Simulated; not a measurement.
# Single-point calculation of PtS$_{2}$

The run: single-point calculation of PtS$_{2}$ (6 atoms in the cell). Method and program: DFT PBE, scalar-relativistic, plane waves, PAW, no spin polarisation.

The structure was made by swapping elements on the sites of another compound; it need not be a known phase. It belongs to a series of runs on one base structure; here: cubic Laves (C15) type (Fd-3m, No. 227).

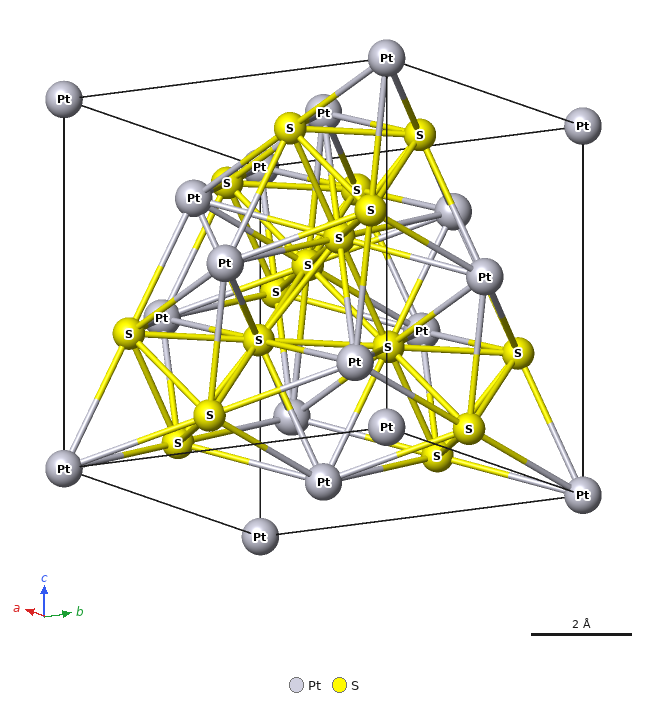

Figure 1. The structure as given in the input (ball-and-stick view of the cell 4 times as large as that of the calculation, set on its symmetry axes, seen at an oblique angle).

### Input file
```yaml
crystal:
  lattice:
    - [0.0, 3.8047364081, 3.8047364081]
    - [3.8047364081, 0.0, 3.8047364081]
    - [3.8047364081, 3.8047364081, 0.0]
  atoms:
    - { symbol: Pt, position: [0.0, 0.0, 0.0] }
    - { symbol: Pt, position: [0.25, 0.25, 0.25] }
    - { symbol: S, position: [0.625, 0.625, 0.625] }
    - { symbol: S, position: [0.125, 0.625, 0.625] }
    - { symbol: S, position: [0.625, 0.625, 0.125] }
    - { symbol: S, position: [0.625, 0.125, 0.625] }
basis:
  ecutwfc: 420
kpoints:
  mp_grid: { grid: [4, 4, 4] }
hamiltonian:
  xc: pbe
scf:
  occupations: { method: gaussian, width: 0.1 }
  lower_state_search: "off"
output:
  forces: true
  stress: true
  eigenvalues: true
```

Command:
```bash
dft run input.yaml --threads 1 --pin off --max-ram 2560MiB --backend cpu --events-out ev --progress --plain --runs-dir out
```

### What the program printed
```
Engine: dft, aarch64-unknown-linux-gnu
Pseudopotentials: kind: paw
Pseudopotential: Pt, paw, valence charge 18, recommended cutoff 420 eV (normal), Pt.paw
Pseudopotential: S, paw, valence charge 6, recommended cutoff 420 eV (normal), S.paw
Functional definition: PBE
  parameter kappa = 0.804
  parameter beta = 0.06672455060314922
  exchange = pbe_x(kappa = kappa, mu = beta*pi^2/3)
  correlation = pbe_c(beta = beta)
Crystal: 6 atoms, lattice volume = 110.155 Å³
Basis set: ecut = 420 eV, 2109 PW (Γ), exchange–correlation on 72×72×72 points (8 copies of the dense FFT grid, shifted against one another)
Bands: 36, of which v1, the nominal top of the filled ones, is band 30 counted from 1 (29 counted from 0)
Symmetry: 48 space group operations
Space group: Fd-3m (ITA 227), of the structure as read, at distance tolerance 4.8e-5 Å
k-points: 8 of 64
Non-local potential: Pt, projectors of the file, l = 0: 3, l = 1: 2, l = 2: 2, l = 3: 1
Non-local potential: S, projectors of the file, l = 0: 2, l = 1: 2, l = 2: 2
PAW form: soft (Blöchl's): semilocal exchange-correlation on the pseudo side does not see the compensation charge
PAW one-centre angular grid: Pt, 590 points (default); XC on 64 Gauss nodes
PAW one-centre angular grid: S, 110 points (default); XC on 64 Gauss nodes
Initial density: superposition of atomic densities (neutral atoms: chi_scale 0, normalization atom), corrected by the library's trained network
Initial wavefunctions: pseudopotential atomic-orbital guess
Functional: x = pbe(κ = 0.804, μ = 0.2195149727645171), c = pbe(β = 0.06672455060314922)
SCF iter   1: F=—  HF=-28646.126886 eV  |F-HF|=—  |Δ(HF+E_count)|=         —  Δρ=1.80e-2  dr2=9.00e-1  ethr=1.77e-3  ⟨swp⟩=5.8  Hψ=1092  notcnv=0
preconditioner: auto → Kerker (q_TF=auto, 2.466 Å⁻¹)  [metal: Δε(μ)=0.062 eV  Ē_g=5.757 eV  σ=0.100 eV  W_gap=0.34  n_scr=26 (ndim 8)  ℏωp=23.5 eV  f_vac=0.000  D(μ)=7.71/eV (n_scr^D=64)]
SCF iter   2: F=—  HF=-28646.057293 eV  |F-HF|=—  |Δ(HF+E_count)|=   6.96e-2  Δρ=7.75e-3  dr2=1.88e-1  ethr=1.50e-3  ⟨swp⟩=1.0  Hψ=352  notcnv=0
SCF iter   3: F=—  HF=-28646.040599 eV  |F-HF|=—  |Δ(HF+E_count)|=   1.67e-2  Δρ=1.42e-3  dr2=1.68e-3  ethr=3.14e-4  ⟨swp⟩=1.0  Hψ=287  notcnv=0
SCF iter   4: F=—  HF=-28646.040480 eV  |F-HF|=—  |Δ(HF+E_count)|=   1.19e-4  Δρ=7.42e-4  dr2=1.88e-3  ethr=2.79e-6  ⟨swp⟩=2.4  Hψ=505  notcnv=0
SCF iter   5: F=—  HF=-28646.040352 eV  |F-HF|=—  |Δ(HF+E_count)|=   1.29e-4  Δρ=2.99e-4  dr2=2.26e-4  ethr=2.79e-6  ⟨swp⟩=1.0  Hψ=287  notcnv=0
SCF iter   6: F=—  HF=-28646.040337 eV  |F-HF|=—  |Δ(HF+E_count)|=   1.47e-5  Δρ=2.57e-5  dr2=1.02e-6  ethr=3.76e-7  ⟨swp⟩=1.0  Hψ=287  notcnv=0
SCF iter   7: F=—  HF=-28646.040472 eV  |F-HF|=—  |Δ(HF+E_count)|=   1.35e-4  Δρ=1.24e-5  dr2=3.96e-7  ethr=1.67e-10  ⟨swp⟩=5.1  Hψ=1092  notcnv=0
SCF iter   8: F=-28646.040472 eV  HF=-28646.040472 eV  |F-HF|=3.56e-8  |Δ(HF+E_count)|=   2.22e-8  Δρ=3.82e-6  dr2=4.01e-8  ethr=1.67e-10  ⟨swp⟩=2.1  Hψ=851  notcnv=0
SCF 1 converged in 8 iterations: F = -28646.040472 eV  dr2 = 4.01e-8
  greatest PAW one-centre occupation: 1.000 electrons in one spin orbital (limit 2), on the Pt atom at site 1 (counted from 0), in its partial waves of l = 0
```

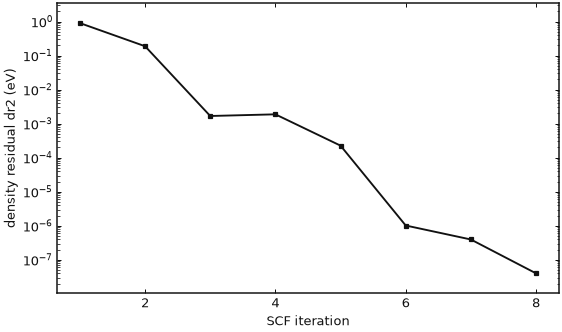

Figure 2. Convergence of the self-consistent field: density residual dr2 against the SCF iteration. The residual falls almost steadily, with no more than small rises.

```
SCF converged after 8 iterations
Free energy (F): -28646.040472 eV
Harris-Foulkes:  -28646.040472 eV  (|F-HF|=3.56e-8)
Internal energy: -28645.989385 eV  (E = F + TS)
E sigma→0 (E₀):  -28646.014929 eV
Entropy (-TS):   -0.051086 eV (-8.514 meV/atom)
Fermi energy:    10.941247 eV
--- Per-component energies (eV) ---
  E_band       = -545.277365
  E_kinetic    = 1682.558594
  E_local      = -5014.716533  (includes V_loc(G=0)·N_el)
  E_nonlocal   = 524.876742
  E_hartree    = 1898.810879
  E_xc         = -898.698848
  E_vxc        = -937.727784  (∫ρ·V_xc dr)
  E_paw        = -21309.950386  (= ΣΔE_a)
  E_vpaw       = -597.878018  (= ΣTr[D̂ρ^β])
  E_aug_tail   = 0.000394  (compensation charges beyond the density's cutoff)
  E_ewald      = -5528.870228
  E_smearing   = -0.051086  (= −TS)
  E_closure    = 0.000000  (closes the sum)
  Σ components = -28646.040472   (vs F -28646.040472, Δ=0.00e0)
--- Forces (eV/Å), atoms counted from 1 ---
  atom   1  Pt    -0.00000000     0.00000000    -0.00000000
  atom   2  Pt     0.00000000     0.00000000    -0.00000000
  atom   3  S      0.00000000    -0.00000000    -0.00000000
  atom   4  S      0.00000000    -0.00000000     0.00000000
  atom   5  S      0.00000000    -0.00000000     0.00000000
  atom   6  S      0.00000000     0.00000000     0.00000000
  max |Σ_I F_I| component: 2.78e-17 eV/Å
--- Stress (GPa, compression-positive) ---
       -9.222144      -0.000000       0.000000
        0.000000      -9.222144       0.000000
        0.000000       0.000000      -9.222144
  P = ⅓ Tr σ = -9.2221 GPa (-92.221 kbar)
--- Band table (eV; the first three rows and the last of 8) ---
  k-point 0: bands = ["-85.9451", "-85.9437", "-40.2284", "-40.2284", "-40.2284", "-40.2106", "-40.2106", "-40.2106", "-5.1617", "-1.0068", "-1.0068", "-1.0068", "2.7272", "5.0171", "5.0171", "5.0171", "5.9382", "5.9382", "8.3996", "9.0940", "9.0940", "9.0940", "10.0171", "10.0171", "10.5644", "10.5644", "10.5644", "10.8512", "10.8512", "11.8660", "11.8660", "11.8660", "13.1515", "13.1515", "13.1515", "13.8938"]
  k-point 1: bands = ["-85.9450", "-85.9439", "-40.2291", "-40.2291", "-40.2275", "-40.2115", "-40.2099", "-40.2099", "-4.8719", "-1.9197", "-1.0745", "-1.0745", "3.5539", "5.2271", "5.3444", "5.3444", "6.3314", "6.3314", "8.8008", "8.8008", "8.8990", "9.5059", "9.8687", "9.8687", "10.1094", "10.1849", "10.1849", "10.5570", "10.5570", "11.1860", "11.1860", "11.1947", "11.8929", "12.6497", "13.0224", "13.0224"]
  k-point 2: bands = ["-85.9448", "-85.9441", "-40.2297", "-40.2297", "-40.2266", "-40.2125", "-40.2093", "-40.2093", "-4.4118", "-2.8169", "-1.1386", "-1.1386", "3.7549", "5.6243", "5.6243", "6.9708", "7.5224", "7.5224", "7.7001", "7.7001", "8.2719", "8.4915", "9.5973", "9.5973", "9.7218", "9.9959", "9.9959", "10.1312", "10.1312", "10.7836", "10.7836", "11.4324", "11.9202", "12.9978", "13.0917", "13.0917"]
  k-point 7: bands = ["-85.9444", "-85.9444", "-40.2310", "-40.2310", "-40.2195", "-40.2195", "-40.2080", "-40.2080", "-3.6548", "-3.6548", "-1.2912", "-1.2912", "5.5410", "5.5410", "5.5449", "5.5449", "7.5167", "7.5167", "7.8998", "7.8998", "8.8112", "8.8112", "9.4569", "9.4569", "9.9557", "9.9557", "10.0199", "10.0199", "10.1318", "10.1318", "11.0640", "11.0640", "12.0587", "12.0587", "13.1417", "13.1417"]
```

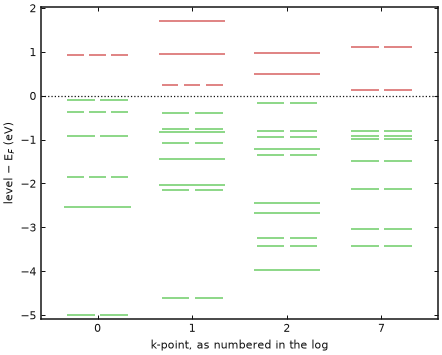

Figure 3. Kohn–Sham levels near the Fermi level (dotted) at the few k-points that the log prints; levels within 0.02 eV of each other stand side by side. The system is metallic on the full mesh.

### Summary

- outcome: converged
- space group (tolerance 0.01 Å): Fd-3m (227)
- electrons treated: 60
- free energy: −28646.0405 eV
- Fermi energy: 10.941 eV
- gap on the k-point mesh: none (metallic)
- pressure: −9.22 GPa
- largest force (length of the vector): under 0.001 eV/Å
- hardware: 1 thread of Arm Neoverse V2, 112 GiB of memory available, shared host
- wall time: 2 s
- peak memory: 0.34 GiB

### Notes

Spin–orbit coupling is left out, which matters for Pt. The cell is under a tension of 9.2 GPa at this level, so it is not at its equilibrium volume.
